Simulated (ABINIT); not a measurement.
Hubbard response calculation of ZrMnC2 (part 1 of 4)

ZrMnC2 (Pmmm, 4 atoms in the cell), computed with Kohn-Sham DFT of a periodic cell, PBE, DFT+U, JTH PAW PBE v2.0, spin-polarised (ABINIT 10.8.3).

The structure was built on a prototype by a generator; it need not be a known phase.

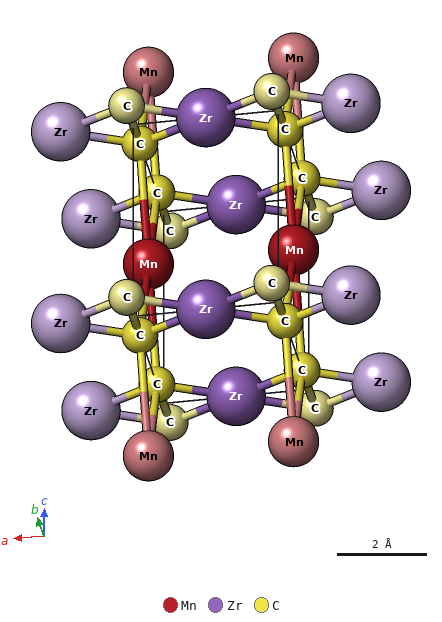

Figure 1. The structure as given in the input (ball-and-stick view of the cell of the calculation, seen at an oblique angle; neighbours outside the cell are drawn fainter). An atom can appear more than once, as a periodic image.

**Input file**
```
# Datasets
ndtset 3

# Pseudopotentials
pp_dirpath "./"
pseudos "Mn.GGA_PBE-JTH.xml, Zr.GGA_PBE-JTH.xml, C.GGA_PBE-JTH.xml"

# Structure
acell 3*1.0
rprim
     6.3268814700     0.0000000000     0.0000000000
     0.0000000000     7.1647267718     0.0000000000
     0.0000000000     0.0000000000     9.6905149057
ntypat 3
znucl 25 40 6
natom 4
typat 1 2 3 3
chkprim 0
chksymtnons 0
tolsym 1.0e-6
xred
            0.0            1/2            1/2
            1/2            0.0            0.0
            0.0   0.2184298300            0.0
            0.0   0.7815701700            0.0

# Plane-wave basis
ecut 598.650497 eV
pawecutdg 44.0
pawxcdev 0
pawovlp 30

# k points
kptopt 2
ngkpt 4 4 2
nshiftk 1
shiftk 0.0 0.0 0.0

# Exchange and correlation
ixc 11

# Bands and occupations
nband 23
occopt 3
tsmear 0.05 eV

# Spin
nsppol 2
spinat
     0.0000000000     0.0000000000     4.0000000000
     0.0000000000     0.0000000000     0.0000000000
     0.0000000000     0.0000000000     0.0000000000
     0.0000000000     0.0000000000     0.0000000000
nsym 1

# DFT+U
usepawu 1
lpawu 2 -1 -1
upawu 0.0 0.0 0.0 eV
jpawu 0.0 0.0 0.0 eV
dmatpuopt 1

# SCF cycle
nstep 120
tolvrs 1.0e-9

# Output
prteig 0
prtebands 0
prtden 0
prtwf 0

# Linear response
irdwfk 1
macro_uj 1
pawujat 1
pawujv1 -0.1 eV
pawujv2 0.05 eV
pawujv3 0.1 eV
```

**File gs.abi**
```
# Pseudopotentials
pp_dirpath "./"
pseudos "Mn.GGA_PBE-JTH.xml, Zr.GGA_PBE-JTH.xml, C.GGA_PBE-JTH.xml"

# Structure
acell 3*1.0
rprim
     6.3268814700     0.0000000000     0.0000000000
     0.0000000000     7.1647267718     0.0000000000
     0.0000000000     0.0000000000     9.6905149057
ntypat 3
znucl 25 40 6
natom 4
typat 1 2 3 3
chkprim 0
chksymtnons 0
tolsym 1.0e-6
xred
            0.0            1/2            1/2
            1/2            0.0            0.0
            0.0   0.2184298300            0.0
            0.0   0.7815701700            0.0

# Plane-wave basis
ecut 598.650497 eV
pawecutdg 44.0
pawxcdev 0
pawovlp 30

# k points
kptopt 2
ngkpt 4 4 2
nshiftk 1
shiftk 0.0 0.0 0.0

# Exchange and correlation
ixc 11

# Bands and occupations
nband 23
occopt 3
tsmear 0.05 eV

# Spin
nsppol 2
spinat
     0.0000000000     0.0000000000     4.0000000000
     0.0000000000     0.0000000000     0.0000000000
     0.0000000000     0.0000000000     0.0000000000
     0.0000000000     0.0000000000     0.0000000000
nsym 1

# DFT+U
usepawu 1
lpawu 2 -1 -1
upawu 0.0 0.0 0.0 eV
jpawu 0.0 0.0 0.0 eV
dmatpuopt 1

# SCF cycle
nstep 120
tolvrs 1.0e-9

# Output
prteig 0
prtebands 0
prtden 0
```

Machine: 1 thread of Intel Xeon @ 2.90GHz (Ice Lake), 192 GiB of memory available, shared host.

Launched with:
```bash
abinit gs.abi > log 2>&1
ln -s gso_WFK runi_DS1_WFK
ln -s gso_WFK runi_DS2_WFK
ln -s gso_WFK runi_DS3_WFK
abinit run.abi > log 2>&1
lruj runo_DS1_LRUJ.nc runo_DS2_LRUJ.nc runo_DS3_LRUJ.nc > lruj.log 2>&1
```

**The program's output**
```
.Version 10.8.3 of ABINIT
 DATASET    1 : space group P1 (#  1); Bravais aP (primitive triclinic)
================================================================================
 Values of the parameters that define the memory need for DATASET  1.
     intxc =       0    ionmov =       0      iscf =      17    lmnmax =      18
     lnmax =       6     mgfft =      45  mpssoang =       3    mqgrid =    3001
     natom =       4  nloc_mem =       2    nspden =       2   nspinor =       1
    nsppol =       2      nsym =       1    n1xccc =       1    ntypat =       3
    occopt =       3   xclevel =       2
       mpw =        2172          nfft =       43200          nkpt =          20
 PAW method is used; the additional fine FFT grid is defined by:
   mgfftf=        60    nfftf =    108000
================================================================================
================================================================================

 DATASET    2 : space group P1 (#  1); Bravais aP (primitive triclinic)
================================================================================
 Values of the parameters that define the memory need for DATASET  2.
     intxc =       0    ionmov =       0      iscf =      17    lmnmax =      18
     lnmax =       6     mgfft =      45  mpssoang =       3    mqgrid =    3001
     natom =       4  nloc_mem =       2    nspden =       2   nspinor =       1
    nsppol =       2      nsym =       1    n1xccc =       1    ntypat =       3
    occopt =       3   xclevel =       2
       mpw =        2172          nfft =       43200          nkpt =          20
 PAW method is used; the additional fine FFT grid is defined by:
   mgfftf=        60    nfftf =    108000
================================================================================
================================================================================

 DATASET    3 : space group P1 (#  1); Bravais aP (primitive triclinic)
================================================================================
 Values of the parameters that define the memory need for DATASET  3.
     intxc =       0    ionmov =       0      iscf =      17    lmnmax =      18
     lnmax =       6     mgfft =      45  mpssoang =       3    mqgrid =    3001
     natom =       4  nloc_mem =       2    nspden =       2   nspinor =       1
    nsppol =       2      nsym =       1    n1xccc =       1    ntypat =       3
    occopt =       3   xclevel =       2
       mpw =        2172          nfft =       43200          nkpt =          20
 PAW method is used; the additional fine FFT grid is defined by:
   mgfftf=        60    nfftf =    108000
================================================================================
================================================================================

--------------------------------------------------------------------------------
------------- Echo of variables that govern the present computation ------------
--------------------------------------------------------------------------------
 -outvars: echo values of preprocessed input variables --------
            acell      1.0000000000E+00  1.0000000000E+00  1.0000000000E+00 Bohr
              amu      5.49380500E+01  9.12240000E+01  1.20110000E+01
         atvshift1      -0.00367   -0.00367   -0.00367   -0.00367   -0.00367
                        -0.00367   -0.00367   -0.00367   -0.00367   -0.00367
                         0.00000    0.00000    0.00000    0.00000    0.00000
                         0.00000    0.00000    0.00000    0.00000    0.00000
                         0.00000    0.00000    0.00000    0.00000    0.00000
                         0.00000    0.00000    0.00000    0.00000    0.00000
                         0.00000    0.00000    0.00000    0.00000    0.00000
                         0.00000    0.00000    0.00000    0.00000    0.00000
         atvshift2       0.00184    0.00184    0.00184    0.00184    0.00184
                         0.00184    0.00184    0.00184    0.00184    0.00184
                         0.00000    0.00000    0.00000    0.00000    0.00000
                         0.00000    0.00000    0.00000    0.00000    0.00000
                         0.00000    0.00000    0.00000    0.00000    0.00000
                         0.00000    0.00000    0.00000    0.00000    0.00000
                         0.00000    0.00000    0.00000    0.00000    0.00000
                         0.00000    0.00000    0.00000    0.00000    0.00000
         atvshift3       0.00367    0.00367    0.00367    0.00367    0.00367
                         0.00367    0.00367    0.00367    0.00367    0.00367
                         0.00000    0.00000    0.00000    0.00000    0.00000
                         0.00000    0.00000    0.00000    0.00000    0.00000
                         0.00000    0.00000    0.00000    0.00000    0.00000
                         0.00000    0.00000    0.00000    0.00000    0.00000
                         0.00000    0.00000    0.00000    0.00000    0.00000
                         0.00000    0.00000    0.00000    0.00000    0.00000
          chkprim           0
      chksymtnons           0
           diemix      4.50000000E-01
        dmatpuopt           1
             ecut      2.20000000E+01 Hartree
           irdwfk           1
              ixc          11
           jdtset        1    2    3
           kptopt           2
         kptrlatt        4    0    0      0    4    0      0    0    2
          kptrlen      1.93810298E+01
            lpawu           2      -1      -1
         macro_uj        1
            natom           4
            nband          23
        natvshift        5
           ndtset           3
            ngfft          30      32      45
          ngfftdg          40      45      60
             nkpt          20
           nspden           2
           nsppol           2
            nstep         120
             nsym           1
           ntypat           3
           occopt           3
        pawecutdg      4.40000000E+01 Hartree
          pawovlp      3.0000000000E+01
           pawujv1    -3.6749322176E-03 Hartree
           pawujv2     1.8374661088E-03 Hartree
           pawujv3     3.6749322176E-03 Hartree
         pawxcdev           0
           prtden           0
        prtebands           0
           prteig           0
            prtwf           0
            rprim      6.3268814700E+00  0.0000000000E+00  0.0000000000E+00
                       0.0000000000E+00  7.1647267718E+00  0.0000000000E+00
                       0.0000000000E+00  0.0000000000E+00  9.6905149057E+00
          spgroup           1
           spinat      0.0000000000E+00  0.0000000000E+00  4.0000000000E+00
                       0.0000000000E+00  0.0000000000E+00  0.0000000000E+00
                       0.0000000000E+00  0.0000000000E+00  0.0000000000E+00
                       0.0000000000E+00  0.0000000000E+00  0.0000000000E+00
           tolsym      1.00000000E-06
           tolvrs      1.00000000E-09
           tsmear      1.83746611E-03 Hartree
            typat      1  2  3  3
          usepawu           1
           useylm           1
           xangst      0.0000000000E+00  1.8957050637E+00  2.5639998233E+00
                       1.6740207439E+00  0.0000000000E+00  0.0000000000E+00
                       0.0000000000E+00  8.2815706959E-01  0.0000000000E+00
                       0.0000000000E+00  2.9632530578E+00  0.0000000000E+00
            xcart      0.0000000000E+00  3.5823633859E+00  4.8452574529E+00
                       3.1634407350E+00  0.0000000000E+00  0.0000000000E+00
                       0.0000000000E+00  1.5649900508E+00  0.0000000000E+00
                       0.0000000000E+00  5.5997367210E+00  0.0000000000E+00
             xred      0.0000000000E+00  5.0000000000E-01  5.0000000000E-01
                       5.0000000000E-01  0.0000000000E+00  0.0000000000E+00
                       0.0000000000E+00  2.1842983000E-01  0.0000000000E+00
                       0.0000000000E+00  7.8157017000E-01  0.0000000000E+00
            znucl       25.00000   40.00000    6.00000

================================================================================

 chkinp: Checking input parameters for consistency, jdtset=   1.

 chkinp: Checking input parameters for consistency, jdtset=   2.

 chkinp: Checking input parameters for consistency, jdtset=   3.

================================================================================
== DATASET  1 ==================================================================

--- !DatasetInfo
iteration_state: {dtset: 1, }
dimensions: {natom: 4, nkpt: 20, mband: 23, nsppol: 2, nspinor: 1, nspden: 2, mpw: 2172, }
cutoff_energies: {ecut:  22.0, pawecutdg:  44.0, }
electrons: {nelect:   3.50000000E+01, charge:   0.00000000E+00, occopt:   3.00000000E+00, tsmear:   1.83746611E-03, }
meta: {optdriver: 0, ionmov: 0, optcell: 0, iscf: 17, paral_kgb: 0, }
...

 Exchange-correlation functional for the present dataset will be:
  GGA: Perdew-Burke-Ernzerhof functional - ixc=11
  J.P.Perdew, K.Burke, M.Ernzerhof, PRL 77, 3865 (1996)

 Real(R)+Recip(G) space primitive vectors, cartesian coordinates (Bohr,Bohr^-1):
 R(1)=  6.3268815  0.0000000  0.0000000  G(1)=  0.1580558  0.0000000  0.0000000
 R(2)=  0.0000000  7.1647268  0.0000000  G(2)=  0.0000000  0.1395727  0.0000000
 R(3)=  0.0000000  0.0000000  9.6905149  G(3)=  0.0000000  0.0000000  0.1031937
 Unit cell volume ucvol=  4.3927469E+02 bohr^3
 Angles (23,13,12)=  9.00000000E+01  9.00000000E+01  9.00000000E+01 degrees

 Coarse grid specifications (used for wave-functions):

 getcut: wavevector=  0.0000  0.0000  0.0000  ngfft=  30  32  45
         ecut(hartree)=     22.000   => boxcut(ratio)=   2.11531

 Fine grid specifications (used for densities):

 getcut: wavevector=  0.0000  0.0000  0.0000  ngfft=  40  45  60
         ecut(hartree)=     44.000   => boxcut(ratio)=   2.05666

--- Pseudopotential description ------------------------------------------------
- pspini: atom type   1  psp file is ./Mn.GGA_PBE-JTH.xml
 Pseudopotential format is: paw10
 basis_size (lnmax)=  6 (lmn_size= 18), orbitals=   0   0   1   1   2   2
 Spheres core radius: rc_sph= 2.11191681
 Shapefunction is SIN type: shapef(r)=[sin(pi*r/rshp)/(pi*r/rshp)]**2
 Radius for shape functions =  1.80270168
 Compensation charge density is not taken into account in XC energy/potential

- pspini: atom type   2  psp file is ./Zr.GGA_PBE-JTH.xml
 Pseudopotential format is: paw10
 basis_size (lnmax)=  6 (lmn_size= 18), orbitals=   0   0   1   1   2   2
 Spheres core radius: rc_sph= 2.22030268
 Shapefunction is BESSEL type: shapef(r,l)=aa(1,l)*jl(q(1,l)*r)+aa(2,l)*jl(q(2,l)*r)
 Radius for shape functions =  2.22030268
 Compensation charge density is not taken into account in XC energy/potential

- pspini: atom type   3  psp file is ./C.GGA_PBE-JTH.xml
 Pseudopotential format is: paw10
 basis_size (lnmax)=  4 (lmn_size=  8), orbitals=   0   0   1   1
 Spheres core radius: rc_sph= 1.50736703
 Shapefunction is SIN type: shapef(r)=[sin(pi*r/rshp)/(pi*r/rshp)]**2
 Radius for shape functions =  1.30052589
 Compensation charge density is not taken into account in XC energy/potential

   1.89661920E+03                                ecore*ucvol(ha*bohr**3)
--------------------------------------------------------------------------------

-inwffil : will read wavefunctions from disk file runi_DS1_WFK

 ******************************************
 DFT+U Method used: FLL
 ******************************************

================================================================================

--- !BeginCycle
iteration_state: {dtset: 1, }
solver: {iscf: 17, nstep: 120, nline: 4, wfoptalg: 10, }
tolerances: {tolvrs: 1.00E-09, }
...

     iter   Etot(hartree)      deltaE(h)  residm     nres2   difmagsph maxmagsph
 ETOT  1  -163.45217023317    -1.635E+02 1.988E-04 2.500E-02 4.010E+00 4.010E+00
 ETOT  2  -163.45223907358    -6.884E-05 1.466E-04 7.201E-02 3.351E-02 4.043E+00
 ETOT  3  -163.45212523877     1.138E-04 5.502E-05 2.159E-04 2.009E-02 4.023E+00
 ETOT  4  -163.45212893792    -3.699E-06 1.952E-04 1.962E-04 1.072E-03 4.022E+00
 ETOT  5  -163.45212875565     1.823E-07 4.951E-05 1.064E-04 1.533E-04 4.022E+00
 ETOT  6  -163.45212861355     1.421E-07 1.626E-04 1.019E-05 5.876E-04 4.023E+00
 ETOT  7  -163.45212864862    -3.508E-08 4.377E-05 1.217E-06 1.293E-04 4.023E+00
 ETOT  8  -163.45212866272    -1.409E-08 1.384E-04 6.060E-07 5.545E-05 4.023E+00
 ETOT  9  -163.45212867217    -9.458E-09 4.376E-05 9.390E-07 8.271E-05 4.023E+00
 ETOT 10  -163.45212867467    -2.498E-09 1.147E-04 1.697E-07 6.173E-05 4.023E+00
 ETOT 11  -163.45212867670    -2.030E-09 4.205E-05 1.354E-07 3.851E-05 4.023E+00
 ETOT 12  -163.45212867862    -1.917E-09 1.029E-04 4.075E-08 4.868E-05 4.023E+00
 ETOT 13  -163.45212867912    -4.966E-10 3.859E-05 1.789E-08 2.527E-05 4.023E+00
 ETOT 14  -163.45212867938    -2.593E-10 9.505E-05 3.567E-09 2.396E-05 4.023E+00
 ETOT 15  -163.45212867943    -5.673E-11 3.405E-05 7.622E-10 1.412E-05 4.023E+00

 At SCF step   15       nres2   =  7.62E-10 < tolvrs=  1.00E-09 =>converged.

 Cartesian components of stress tensor (hartree/bohr^3)
  sigma(1 1)= -3.29451668E-03  sigma(3 2)= -2.03973440E-11
  sigma(2 2)= -9.26117709E-04  sigma(3 1)= -2.35084572E-11
  sigma(3 3)=  7.52846580E-04  sigma(2 1)=  7.54641383E-12

--- !ResultsGS
iteration_state: {dtset: 1, }
comment   : Summary of ground state results
lattice_vectors:
- [  6.3268815,   0.0000000,   0.0000000, ]
- [  0.0000000,   7.1647268,   0.0000000, ]
- [  0.0000000,   0.0000000,   9.6905149, ]
lattice_lengths: [   6.32688,    7.16473,    9.69051, ]
lattice_angles: [ 90.000,  90.000,  90.000, ] # degrees, (23, 13, 12)
lattice_volume:   4.3927469E+02
convergence: {deltae: -5.673E-11, res2:  7.622E-10, residm:  3.405E-05, diffor: null, }
etotal    :  -1.63452129E+02
entropy   :   0.00000000E+00
fermie    :   2.38639193E-01
cartesian_stress_tensor: # hartree/bohr^3
- [ -3.29451668E-03,   7.54641383E-12,  -2.35084572E-11, ]
- [  7.54641383E-12,  -9.26117709E-04,  -2.03973440E-11, ]
- [ -2.35084572E-11,  -2.03973440E-11,   7.52846580E-04, ]
pressure_GPa:   3.4009E+01
xred      :
- [  0.0000E+00,   5.0000E-01,   5.0000E-01, Mn]
- [  5.0000E-01,   0.0000E+00,   0.0000E+00, Zr]
- [  0.0000E+00,   2.1843E-01,   0.0000E+00,  C]
- [  0.0000E+00,   7.8157E-01,   0.0000E+00,  C]
cartesian_forces: # hartree/bohr
- [ -4.18784280E-09,   1.35476688E-09,  -4.44422416E-10, ]
- [  1.75785634E-07,  -4.63627411E-10,   7.92160171E-10, ]
- [ -8.51111263E-08,   1.07437526E-01,  -7.59065504E-11, ]
- [ -8.64866651E-08,  -1.07437527E-01,  -2.71831204E-10, ]
force_length_stats: {min:   4.42390460E-09, max:   1.07437527E-01, mean:   5.37188083E-02, }
...

 Integrated electronic and magnetization densities in atomic spheres:
 ------------------------------------------------------------------------------------------------------------
 Radius=ratsph(iatom), smearing ratsm=  0.0000. Diff(up-dn)=approximate z local magnetic moment.
    Atom    Radius    up_density   dn_density  Total(up+dn)  Diff(up-dn)
    1 Mn   2.11192     8.466483     4.443959     12.910442     4.022524
    2 Zr   2.22030     4.829893     4.879174      9.709066    -0.049281
    3  C   1.50737     1.251453     1.293546      2.544999    -0.042093
    4  C   1.50737     1.251453     1.293546      2.544999    -0.042093
```

Time and hardware: the ABINIT run behind this (4 atoms in its input) took 6.9 min (wall time) on one thread of Intel Xeon Platinum 8375C (Ice Lake). The machine was shared with other jobs, which can slow a run.
